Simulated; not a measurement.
**Simulated STM of Ir(210)**

Aim: Tersoff-Hamann images and vacuum spectra of Ir(210).

Main program and level: unnamed code; plane-wave DFT, PBE-D3(BJ), built-in PAW, in the first sound run; inputs show where later runs differ.

## 1. The structure

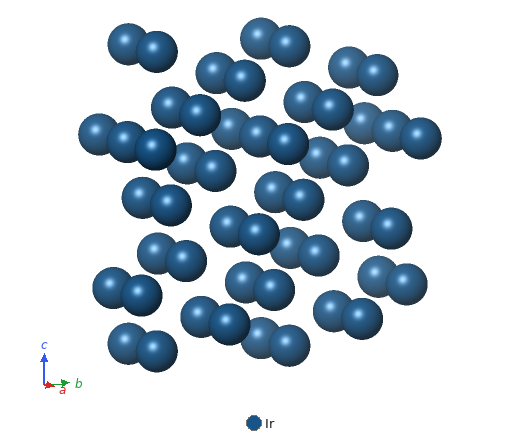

Start, viewed from the side, with the c axis up; iridium blue. 2×2×1 cells are drawn. Some periodic images of atoms are drawn too.

The cell holds 11 atoms: 11 Ir. Its edges and angles: a = 3.840 Å, b = 4.703 Å, c = 25.587 Å, α = 90.0°, β = 90.0°, γ = 114.1°. Vacuum lies along c.

## 2. Relaxing the slab

The structure is relaxed first, because levels and dipoles at a surface follow the positions of the outer atoms.

The input, input.yaml:

```yaml
crystal:
  lattice:
    - [3.84, 0.0, 0.0]
    - [-1.92, 4.29325052, 0.0]
    - [0.0, 0.0, 25.5865010336]
  atoms:
    - { symbol: Ir, position: [0.1, 0.2, 0.3322064236] }
    - { symbol: Ir, position: [0.8, 0.6, 0.3657651389] }
    - { symbol: Ir, position: [0.5, 0.0, 0.3993238541] }
    - { symbol: Ir, position: [0.2, 0.4, 0.4328825694] }
    - { symbol: Ir, position: [0.9, 0.8, 0.4664412847] }
    - { symbol: Ir, position: [0.6, 0.2, 0.5] }
    - { symbol: Ir, position: [0.3, 0.6, 0.5335587153] }
    - { symbol: Ir, position: [0.0, 0.0, 0.5671174306] }
    - { symbol: Ir, position: [0.7, 0.4, 0.6006761459] }
    - { symbol: Ir, position: [0.4, 0.8, 0.6342348611] }
    - { symbol: Ir, position: [0.1, 0.2, 0.6677935764] }
kpoints:
  mp_grid: { grid: [8, 7, 1] }
hamiltonian:
  xc: pbe
  dispersion: d3bj
scf:
  occupations: { method: fermi_dirac, width: 0.1 }
  convergence: { dr2_threshold: 1.0e-08 }
efield:
  axis: 3
  dipole_correction: true
  ramp_position: 0.97
  ramp_width: 0.06
relax:
  f_tol: 0.015
  max_steps: 90
  constraints: [{ sites: [0, 1, 2] }]
output:
  write_potential: true
  write_density: true
  volumetric_format: npy
```

Run with:

```sh
> dft run input.yaml --threads 4 --pin off --max-ram 6144MiB --backend cpu --events-out ev --progress --plain --runs-dir out
```

Numbers of over 12 decimals in the logs are rounded to 6 here.

The program printed:

```text
Warning: crystal.symmetry: narrowed to the stabiliser of the k-point mesh — unitary ops 2 → 1; excluded 1 operation that carries a point of the 8×7×1 mesh (shift [0, 0, 0]) off the mesh (the run samples exactly the mesh kpoints.mp_grid names, as under crystal.symmetry.detect: false, and its converged state has the mesh's symmetry, not the crystal's; ε∞, the Born charges and the force constants of a linear response (`dielectric:` by the response, `phonons.method: dfpt`) are averaged over those of the crystal's operations that the state keeps within a tolerance, where `mesh_tensors`, `unaveraged_element` or `gamma_mean_max_change_ev_ang2` stands beside them; [rest of the remark cut]
Engine: dft, aarch64-unknown-linux-gnu
Pseudopotentials: kind: paw
Pseudopotential: Ir, paw, valence charge 17, recommended cutoff 420 eV (normal), Ir.paw
Functional definition: PBE
  parameter kappa = 0.804
  parameter beta = 0.066725
  exchange = pbe_x(kappa = kappa, mu = beta*pi^2/3)
  correlation = pbe_c(beta = beta)
Crystal: 11 atoms, lattice volume = 421.821 Å³
Basis set: ecut = 420 eV, 8217 PW (Γ), exchange–correlation on 54×64×360 points (8 copies of the dense FFT grid, shifted against one another)
Bands: 113, of which v1, the nominal top of the filled ones, is band 94 counted from 1 (93 counted from 0)
Symmetry: 1 space group operations
k-points: 29 of 56 (time reversal used)
Non-local potential: Ir, projectors of the file, l = 0: 3, l = 1: 2, l = 2: 2, l = 3: 1
PAW form: soft (Blöchl's): semilocal exchange-correlation on the pseudo side does not see the compensation charge
PAW one-centre angular grid: Ir, 590 points (default); XC on 64 Gauss nodes
Initial density: superposition of atomic densities (neutral atoms: chi_scale 0, normalization atom), corrected by the library's trained network
Initial wavefunctions: pseudopotential atomic-orbital guess
Functional: x = pbe(κ = 0.804, μ = 0.219515), c = pbe(β = 0.066725)
SCF iter   1: F=—  HF=-131288.040130 eV  |F-HF|=—  |Δ(HF+E_count)|=         —  Δρ=1.01e-2  dr2=3.72e0  ethr=1.77e-3  p=0.000 e·Å  D=1.71e-14 V/Å  ΔV_dip=-0.00 eV  dr2_dipole=1.58e-7  V_vac-E_F(+/−)=4.65/4.65 eV  ⟨swp⟩=7.6  Hψ=13484  notcnv=0  defer=35
efield: sawtooth ramp at fractional position 0.9700 (set: `efield.ramp_position`, or a place that a band, a saddle search or an elastic batch's reference lends), width 0.0600; the density the first Hamiltonian is built on has a dipole p = 0.000 e·Å; the dipole correction subtracts the counter field D = 1.71e-14 V/Å, which shifts the + side's vacuum level by -0.00 eV against the − side's; the planar-averaged density in the ramp window peaks in size at 1.6e-5 e/Å³
preconditioner: auto → LDOS  [metal: Δε(μ)=0.015 eV  Ē_g=5.971 eV  σ=0.100 eV  W_gap=0.04  n_scr=100 (ndim 8)  ℏωp=18.0 eV  f_vac=0.559  D(μ)=13.58/eV (n_scr^D=100)  β→1.0]
SCF iter   2: F=—  HF=-131287.973323 eV  |F-HF|=—  |Δ(HF+E_count)|=   6.68e-2  Δρ=2.51e-3  dr2=3.03e-2  ethr=1.77e-3  p=0.000 e·Å  D=8.47e-6 V/Å  ΔV_dip=-0.00 eV  dr2_dipole=6.30e-7  V_vac-E_F(+/−)=4.86/4.86 eV  ⟨swp⟩=2.3  Hψ=3928  notcnv=0  defer=60
SCF iter   3: F=—  HF=-131287.972834 eV  |F-HF|=—  |Δ(HF+E_count)|=   4.89e-4  Δρ=1.13e-3  dr2=1.39e-2  ethr=1.62e-5  p=-0.000 e·Å  D=-1.34e-5 V/Å  ΔV_dip=0.00 eV  dr2_dipole=8.19e-8  V_vac-E_F(+/−)=4.88/4.88 eV  ⟨swp⟩=3.0  Hψ=6610  notcnv=0  defer=61
SCF iter   4: F=—  HF=-131287.970353 eV  |F-HF|=—  |Δ(HF+E_count)|=   2.48e-3  Δρ=2.87e-4  dr2=7.84e-4  ethr=7.41e-6  p=-0.000 e·Å  D=-2.43e-6 V/Å  ΔV_dip=0.00 eV  dr2_dipole=2.42e-9  V_vac-E_F(+/−)=4.90/4.90 eV  ⟨swp⟩=2.0  Hψ=4827  notcnv=0  defer=61
SCF iter   5: F=—  HF=-131287.970278 eV  |F-HF|=—  |Δ(HF+E_count)|=   7.58e-5  Δρ=8.50e-5  dr2=7.74e-5  ethr=4.20e-7  p=-0.000 e·Å  D=-1.21e-6 V/Å  ΔV_dip=0.00 eV  dr2_dipole=3.91e-10  V_vac-E_F(+/−)=4.91/4.91 eV  ⟨swp⟩=3.6  Hψ=6969  notcnv=0  defer=61
SCF iter   6: F=—  HF=-131287.970244 eV  |F-HF|=—  |Δ(HF+E_count)|=   3.38e-5  Δρ=3.01e-5  dr2=8.54e-6  ethr=4.14e-8  p=-0.000 e·Å  D=-6.05e-7 V/Å  ΔV_dip=0.00 eV  dr2_dipole=6.74e-10  V_vac-E_F(+/−)=4.91/4.91 eV  ⟨swp⟩=2.0  Hψ=4623  notcnv=0  defer=61
SCF iter   7: F=—  HF=-131287.970165 eV  |F-HF|=—  |Δ(HF+E_count)|=   7.93e-5  Δρ=1.15e-5  dr2=1.05e-6  ethr=4.57e-9  p=0.000 e·Å  D=1.90e-7 V/Å  ΔV_dip=-0.00 eV  dr2_dipole=8.84e-11  V_vac-E_F(+/−)=4.91/4.91 eV  ⟨swp⟩=2.0  Hψ=4736  notcnv=0  defer=61
SCF iter   8: F=—  HF=-131287.970165 eV  |F-HF|=—  |Δ(HF+E_count)|=   8.29e-7  Δρ=4.35e-6  dr2=1.65e-7  ethr=5.64e-10  p=0.000 e·Å  D=8.30e-8 V/Å  ΔV_dip=-0.00 eV  dr2_dipole=1.49e-11  V_vac-E_F(+/−)=4.91/4.91 eV  ⟨swp⟩=2.3  Hψ=5470  notcnv=0  defer=61
SCF iter   9: F=—  HF=-131287.970165 eV  |F-HF|=—  |Δ(HF+E_count)|=   5.99e-8  Δρ=1.76e-6  dr2=2.04e-8  ethr=8.81e-11  p=0.000 e·Å  D=2.71e-8 V/Å  ΔV_dip=-0.00 eV  dr2_dipole=5.18e-13  V_vac-E_F(+/−)=4.91/4.91 eV  ⟨swp⟩=2.8  Hψ=5594  notcnv=0  defer=61
SCF iter  10: F=-131287.970166 eV  HF=-131287.970165 eV  |F-HF|=1.97e-8  |Δ(HF+E_count)|=   6.10e-8  Δρ=5.91e-7  dr2=2.24e-9  ethr=5.35e-12  p=0.000 e·Å  D=4.87e-8 V/Å  ΔV_dip=-0.00 eV  dr2_dipole=6.62e-13  V_vac-E_F(+/−)=4.91/4.91 eV  ⟨swp⟩=10.2  Hψ=23031  notcnv=0
SCF 1 converged in 10 iterations: F = -131287.970166 eV  dr2 = 2.24e-9
  greatest PAW one-centre occupation: 1.000 electrons in one spin orbital (limit 2), on the Ir atom at site 5 (counted from 0), in its partial waves of l = 0
relax step   1: F+E_penalty+E_count = -131287.97016551 eV  Δ(F+E_penalty+E_count) = +0.000e0 eV  max|allowed force component| = 1.829e0 eV/Å  Δτ_max = 0.0000 Å  (10 SCF iters, accepted)
Initial density: handed on by an earlier stage of this run
Initial wavefunctions: those handed on with the density
iter 1 solved again at ethr=1.45e-3 eV; its pass at ethr=3.10e-3 eV (dr2=2.70e0 eV) is discarded
SCF iter   1: F=—  HF=-131288.178081 eV  |F-HF|=—  |Δ(HF+E_count)|=         —  Δρ=1.12e-2  dr2=2.28e0  ethr=1.45e-3  p=0.000 e·Å  D=2.51e-7 V/Å  ΔV_dip=-0.00 eV  dr2_dipole=6.90e-1  V_vac-E_F(+/−)=4.89/4.89 eV  ⟨swp⟩=1.3  Hψ=10723  notcnv=0  defer=60
efield: sawtooth ramp at fractional position 0.9700 (set: `efield.ramp_position`, or a place that a band, a saddle search or an elastic batch's reference lends), width 0.0600; the density the first Hamiltonian is built on has a dipole p = 0.000 e·Å; the dipole correction subtracts the counter field D = 2.51e-7 V/Å, which shifts the + side's vacuum level by -0.00 eV against the − side's; the planar-averaged density in the ramp window peaks in size at 2.1e-6 e/Å³
[...]
SCF iter   8: F=—  HF=-131288.159887 eV  |F-HF|=—  |Δ(HF+E_count)|=   6.70e-8  Δρ=1.72e-6  dr2=1.82e-8  ethr=6.98e-11  p=-0.006 e·Å  D=-2.52e-3 V/Å  ΔV_dip=0.06 eV  dr2_dipole=1.70e-12  V_vac-E_F(+/−)=4.96/4.90 eV  ⟨swp⟩=2.1  Hψ=4924  notcnv=0  defer=59
SCF iter   9: F=-131288.159887 eV  HF=-131288.159887 eV  |F-HF|=1.54e-8  |Δ(HF+E_count)|=   1.00e-8  Δρ=5.94e-7  dr2=2.38e-9  ethr=5.35e-12  p=-0.006 e·Å  D=-2.52e-3 V/Å  ΔV_dip=0.06 eV  dr2_dipole=3.34e-11  V_vac-E_F(+/−)=4.96/4.90 eV  ⟨swp⟩=10.1  Hψ=23371  notcnv=0
SCF 3 converged in 9 iterations: F = -131288.159887 eV  dr2 = 2.38e-9
relax step   3: F+E_penalty+E_count = -131288.15988712 eV  Δ(F+E_penalty+E_count) = -6.406e-2 eV  max|allowed force component| = 1.415e-1 eV/Å  Δτ_max = 0.0681 Å  (9 SCF iters, accepted)
[...]
relax step   4: F+E_penalty+E_count = -131288.16292194 eV  Δ(F+E_penalty+E_count) = -3.035e-3 eV  max|allowed force component| = 3.175e-2 eV/Å  Δτ_max = 0.0301 Å  (8 SCF iters, accepted)
[...]
relax step   5: F+E_penalty+E_count = -131288.16319292 eV  Δ(F+E_penalty+E_count) = -2.710e-4 eV  max|allowed force component| = 1.690e-2 eV/Å  Δτ_max = 0.0078 Å  (7 SCF iters, accepted)
SCF iter   1: F=—  HF=-131288.163328 eV  |F-HF|=—  |Δ(HF+E_count)|=         —  Δρ=8.91e-5  dr2=2.62e-5  ethr=8.71e-7  p=-0.006 e·Å  D=-2.62e-3 V/Å  ΔV_dip=0.07 eV  dr2_dipole=5.38e-6  V_vac-E_F(+/−)=4.96/4.89 eV  ⟨swp⟩=2.0  Hψ=5462  notcnv=0  defer=59
efield: sawtooth ramp at fractional position 0.9700 (set: `efield.ramp_position`, or a place that a band, a saddle search or an elastic batch's reference lends), width 0.0600; the density the first Hamiltonian is built on has a dipole p = -0.006 e·Å; the dipole correction subtracts the counter field D = -2.62e-3 V/Å, which shifts the + side's vacuum level by +0.07 eV against the − side's; the planar-averaged density in the ramp window peaks in size at 2.4e-6 e/Å³
preconditioner: auto → LDOS  [metal: Δε(μ)=0.009 eV  Ē_g=6.126 eV  σ=0.100 eV  W_gap=0.02  n_scr=100 (ndim 8)  ℏωp=18.0 eV  f_vac=0.564  D(μ)=13.36/eV (n_scr^D=100)  β→1.0]
SCF iter   2: F=—  HF=-131288.163319 eV  |F-HF|=—  |Δ(HF+E_count)|=   8.58e-6  Δρ=2.98e-5  dr2=5.64e-6  ethr=1.40e-8  p=-0.006 e·Å  D=-2.68e-3 V/Å  ΔV_dip=0.07 eV  dr2_dipole=1.34e-7  V_vac-E_F(+/−)=4.96/4.89 eV  ⟨swp⟩=3.1  Hψ=8042  notcnv=0  defer=59
SCF iter   3: F=—  HF=-131288.163243 eV  |F-HF|=—  |Δ(HF+E_count)|=   7.62e-5  Δρ=1.37e-5  dr2=1.87e-6  ethr=3.02e-9  p=-0.006 e·Å  D=-2.66e-3 V/Å  ΔV_dip=0.07 eV  dr2_dipole=1.29e-8  V_vac-E_F(+/−)=4.96/4.89 eV  ⟨swp⟩=2.4  Hψ=6141  notcnv=0  defer=59
SCF iter   4: F=—  HF=-131288.163242 eV  |F-HF|=—  |Δ(HF+E_count)|=   3.39e-7  Δρ=3.39e-6  dr2=8.47e-8  ethr=1.00e-9  p=-0.006 e·Å  D=-2.67e-3 V/Å  ΔV_dip=0.07 eV  dr2_dipole=7.14e-9  V_vac-E_F(+/−)=4.96/4.89 eV  ⟨swp⟩=3.0  Hψ=6055  notcnv=0  defer=59
SCF iter   5: F=—  HF=-131288.163242 eV  |F-HF|=—  |Δ(HF+E_count)|=   2.98e-8  Δρ=1.13e-6  dr2=1.18e-8  ethr=4.53e-11  p=-0.006 e·Å  D=-2.68e-3 V/Å  ΔV_dip=0.07 eV  dr2_dipole=1.10e-9  V_vac-E_F(+/−)=4.96/4.89 eV  ⟨swp⟩=2.2  Hψ=5490  notcnv=0  defer=59
SCF iter   6: F=-131288.163242 eV  HF=-131288.163242 eV  |F-HF|=3.20e-9  |Δ(HF+E_count)|=   2.27e-8  Δρ=3.25e-7  dr2=1.06e-9  ethr=5.35e-12  p=-0.006 e·Å  D=-2.68e-3 V/Å  ΔV_dip=0.07 eV  dr2_dipole=6.94e-11  V_vac-E_F(+/−)=4.96/4.89 eV  ⟨swp⟩=10.0  Hψ=22432  notcnv=0
SCF 6 converged in 6 iterations: F = -131288.163242 eV  dr2 = 1.06e-9
relax step   6: F+E_penalty+E_count = -131288.16324248 eV  Δ(F+E_penalty+E_count) = -4.956e-5 eV  max|allowed force component| = 5.260e-3 eV/Å  Δτ_max = 0.0015 Å  (6 SCF iters, accepted)
NSCF: frozen V_eff on 29 k-points
the band table was solved once a step of the walk had ended and its energy, with any forces and stress, was formed, with the checks that follow a solve (16684 applications of the Hamiltonian). They found nothing against the state; the energy, forces and stress were not computed again (output.eigenvalues in the input reference)
WARN: The output density's exchange-correlation potential varies sharply where the density is thin. Do not read a vacuum level from v_tot or v_xc, or from such a field of the output density. On a cell that repeats whose density bears no net charge and no dipole along the vacuum's axis use v_es (v_loc + v_h of the components); under efield.dipole_correction with no amplitude use v_es + v_field, which holds any externa [...]
SCF converged after 6 iterations
Free energy (F): -131288.163242 eV
Harris-Foulkes:  -131288.163242 eV  (|F-HF|=3.20e-9)
Internal energy: -131287.720627 eV  (E = F + TS)
E sigma→0 (E₀):  -131287.941935 eV
Entropy (-TS):   -0.442615 eV (-40.238 meV/atom)
Fermi energy:    6.359647 eV
Dipole field:    D = -0.002670 V/Å  (p = -0.006224 e·Å, saw-weighted, corrected)
Work function:   Φ+ = 4.9634 eV   Φ− = 4.8951 eV
Levels:          The Fermi level and band energies are counted from a zero that moves with the ramp; work functions are not
--- Per-component energies (eV) ---
  E_band       = -4473.830275
  E_kinetic    = 6843.384497
  E_local      = -340644.448764  (includes V_loc(G=0)·N_el)
  E_nonlocal   = 804.664480
  E_hartree    = 167182.038590
  E_xc         = -2938.964065
  E_vxc        = -3288.967350  (∫ρ·V_xc dr)
  E_paw        = -101458.686881  (= ΣΔE_a)
  E_vpaw       = -2552.523656  (= ΣTr[D̂ρ^β])
  E_aug_tail   = 0.000626  (compensation charges beyond the density's cutoff)
  E_efield     = 0.000008  (sawtooth field / dipole correction)
  E_vefield    = -0.018863  (∫n·V_field dr)
  E_ewald      = 138930.316927
  E_disp       = -6.026046  (pairwise vdW)
  E_smearing   = -0.442615  (= −TS)
  E_closure    = 0.000000  (closes the sum)
  Σ components = -131288.163242   (vs F -131288.163242, Δ=0.00e0)
--- Forces (eV/Å), atoms counted from 1 ---
  atom   1  Ir    -0.00737034     0.00436151     1.56858463
  atom   2  Ir     0.00259489    -0.07023153    -0.43511060
  atom   3  Ir     0.00477396     0.06488826    -1.13387066
  atom   4  Ir    -0.00000350     0.00029616     0.00031399
  atom   5  Ir    -0.00000232     0.00034577    -0.00054412
  atom   6  Ir     0.00002889     0.00019219     0.00028701
  atom   7  Ir    -0.00000539     0.00007126    -0.00042816
  atom   8  Ir     0.00007699     0.00028899    -0.00090316
  atom   9  Ir    -0.00011330     0.00103948     0.00090835
  atom  10  Ir     0.00003001    -0.00526006     0.00158278
  atom  11  Ir    -0.00000984     0.00400870    -0.00082846
  max |Σ_I F_I| component: 8.38e-6 eV/Å
--- Band table (eV; the first three rows and the last of 29) ---
  k-point 0: bands = [... 90 lower, 5.8238, 6.0319, 6.2927, 6.4391, 6.6036, 6.8403, 6.9123, 7.0516, ... 15 higher]
  k-point 1: bands = [... 90 lower, 6.0095, 6.1380, 6.1505, 6.2759, 6.6475, 6.6753, 6.7882, 6.8393, ... 15 higher]
  k-point 2: bands = [... 90 lower, 6.1756, 6.2014, 6.2664, 6.5062, 6.5552, 6.5854, 6.7714, 6.8574, ... 15 higher]
  k-point 28: bands = [... 90 lower, 5.7728, 6.1190, 6.2450, 6.3858, 6.5131, 6.5978, 6.7440, 6.9714, ... 15 higher]
--- Relaxed structure (6 steps of the walk, 6 accepted, 0 SCFs on fresh bases) ---
  F+E_penalty+E_count = -131288.16324248 eV   max|allowed force component| = 5.260e-3 eV/Å
  atoms:
    - { symbol: Ir, position: [0.1, 0.2, 0.332206] }
    - { symbol: Ir, position: [0.8, 0.600000, 0.3657651389] }
    - { symbol: Ir, position: [0.5, 0.0, 0.399324] }
    - { symbol: Ir, position: [0.201718, 0.403682, 0.430730] }
    - { symbol: Ir, position: [0.902273, 0.804635, 0.465682] }
    - { symbol: Ir, position: [0.600328, 0.200715, 0.499196] }
    - { symbol: Ir, position: [0.296989, 0.594001, 0.531180] }
    - { symbol: Ir, position: [-0.00332096, -0.00688635, 0.565523] }
    - { symbol: Ir, position: [0.701926, 0.403942, 0.601344] }
    - { symbol: Ir, position: [0.400032, 0.800401, 0.631721] }
    - { symbol: Ir, position: [0.100189, 0.200047, 0.661071] }
```

The job ended after 4.2 min (4 threads of Arm Neoverse V1, shared host; peak memory 1.7 GiB; 17 min of CPU time).

Step by step:

| step | energy less that of the first step (eV) | largest force component (eV/Å) |
| --- | --- | --- |
| 1 | 0.0000 | 1.8289 |
| 2 | -0.1257 | 1.2543 |
| 3 | -0.1897 | 0.1415 |
| 4 | -0.1928 | 0.0317 |
| 5 | -0.1930 | 0.0169 |
| 6 | -0.1931 | 0.0053 |

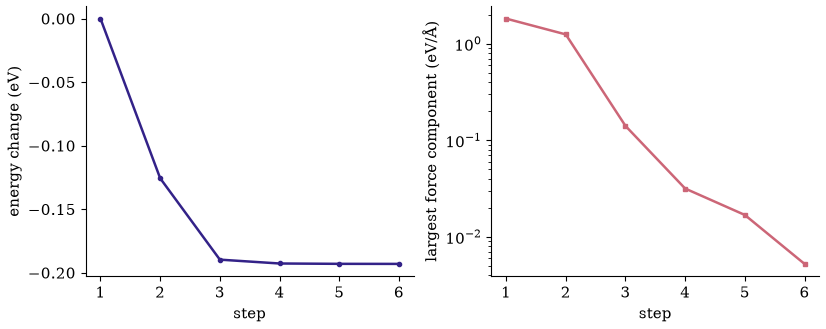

Energy and largest force along the relaxation.

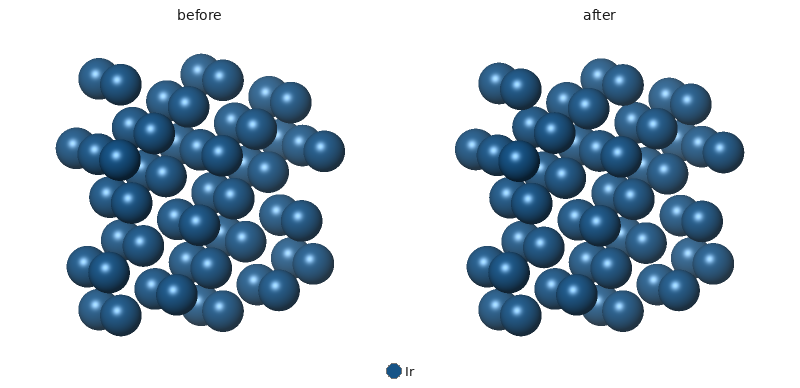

The structure before and after the relaxation, drawn at the same scale.

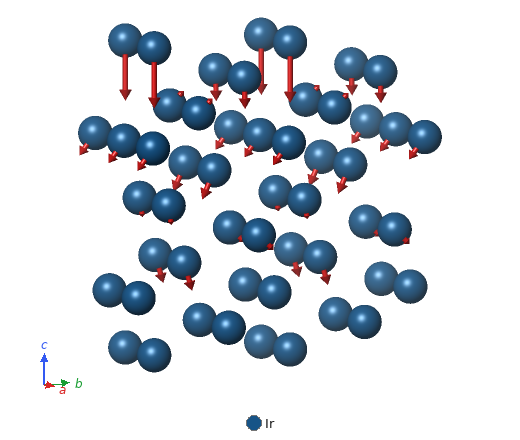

Displacements in the relaxation, exaggerated; the longest in the cell stands for 0.17 Å. 2×2×1 cells are drawn. Some periodic images of atoms are drawn too.

The atoms that moved most (Å):

| atom | dx | dy | dz | length |
| --- | --- | --- | --- | --- |
| Ir11 | 0.001 | 0.000 | -0.172 | 0.172 |
| Ir7 | 0.000 | -0.026 | -0.061 | 0.066 |
| Ir10 | -0.001 | 0.002 | -0.064 | 0.064 |
| Ir4 | 0.000 | 0.016 | -0.055 | 0.057 |
| Ir8 | 0.000 | -0.030 | -0.041 | 0.050 |
| Ir5 | 0.000 | 0.020 | -0.019 | 0.028 |
| Ir9 | 0.000 | 0.017 | 0.017 | 0.024 |
| Ir6 | 0.000 | 0.003 | -0.021 | 0.021 |

This step gave:

| Item | Value |
| --- | --- |
| energy at zero smearing | -131287.9419 eV |
| work function, upper face | 4.963 eV |
| work function, lower face | 4.895 eV |
| dipole along the normal | -0.006224 e·Å |
| step between the vacuum levels | 0.06831 eV |

The relaxation took 6 steps and lowered the energy by 0.19 eV; the largest force on the free atoms ends at 0.0053 eV/Å.

The work function of the upper face is 4.96 eV.

[end of part 1 of 3]

[Logs are printed without paths, hosts, clocks, repeated set-up lines and the standing remarks that a program may print on its own settings, such as how far it seeks lower states.]

[Hosts, paths, dates, database ids (printed as entryN), source tags and the programs' standing remarks are cut or masked in the printed files.]
